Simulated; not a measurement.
# FH8NO2Si: the cost of one run

Method: RKS PBE-D4/def2-SVP.

### 1 Starting point

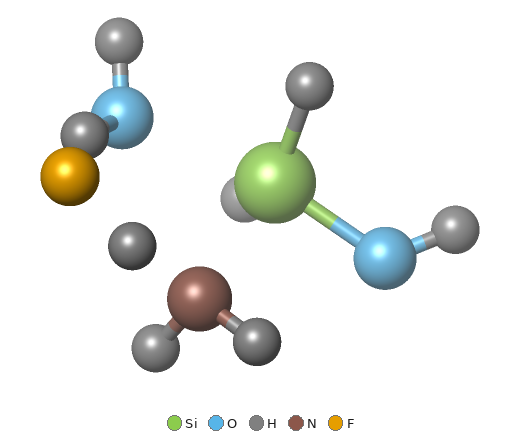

The starting structure, seen from a chosen angle (silicon green, oxygen blue, hydrogen grey, nitrogen brown, fluorine amber).

Structure file:

```xyz
13

Si   -0.8073    0.0892   -0.6439
O    -0.0082   -1.6804    0.0739
H    -0.6123   -0.5523   -1.9321
H    -1.8338   -0.1037    0.3790
O    -1.1021    1.6583   -1.1007
H     1.2924    0.0902    1.2320
N     1.0393    0.7890    0.1244
H     0.6470   -1.4421    1.1347
F     1.2875   -0.8621    1.9730
H    -0.6577   -2.3462    0.2880
H    -1.9825    1.9928   -1.2354
H     1.7601    0.5808   -0.5484
H     0.9777    1.7864    0.2556
```

### 2 Pulling towards end A

Springs on the bonds that form and break draw the guess towards this end; the thresholds are loose.

Contents of input.yaml:

```yaml
crystal:
  periodic: [false, false, false]
  atoms:
    - { symbol: Si, position_ang: [-0.8073, 0.0892, -0.6439] }
    - { symbol: O, position_ang: [-0.0082, -1.6804, 0.0739] }
    - { symbol: H, position_ang: [-0.6123, -0.5523, -1.9321] }
    - { symbol: H, position_ang: [-1.8338, -0.1037, 0.379] }
    - { symbol: O, position_ang: [-1.1021, 1.6583, -1.1007] }
    - { symbol: H, position_ang: [1.2924, 0.0902, 1.232] }
    - { symbol: "N", position_ang: [1.0393, 0.789, 0.1244] }
    - { symbol: H, position_ang: [0.647, -1.4421, 1.1347] }
    - { symbol: F, position_ang: [1.2875, -0.8621, 1.973] }
    - { symbol: H, position_ang: [-0.6577, -2.3462, 0.288] }
    - { symbol: H, position_ang: [-1.9825, 1.9928, -1.2354] }
    - { symbol: H, position_ang: [1.7601, 0.5808, -0.5484] }
    - { symbol: H, position_ang: [0.9777, 1.7864, 0.2556] }
basis:
  gaussian: { orbitals: def2-SVP }
hamiltonian:
  xc: pbe
  dispersion: d4
relax:
  f_tol: 0.15
  max_steps: 25
  restrain:
    - { distance: [0, 6], at: 3.12, k: 30.0 }
    - { distance: [5, 8], at: 2.18, k: 30.0 }
    - { distance: [7, 1], at: 2.27, k: 30.0 }
    - { distance: [0, 1], at: 1.77, k: 30.0 }
    - { distance: [5, 6], at: 1.02, k: 30.0 }
    - { distance: [7, 8], at: 0.88, k: 30.0 }
```

The run is started by

```bash
$ dft run input.yaml --threads 2 --pin off --max-ram 3072MiB --backend cpu --events-out ev --progress --plain --runs-dir out
```

What time and memory should one allow on 2 threads of Intel Xeon Platinum 8375C at 2.90GHz (Ice Lake), shared host?

About 38 s, with a peak of 0.18 GiB.
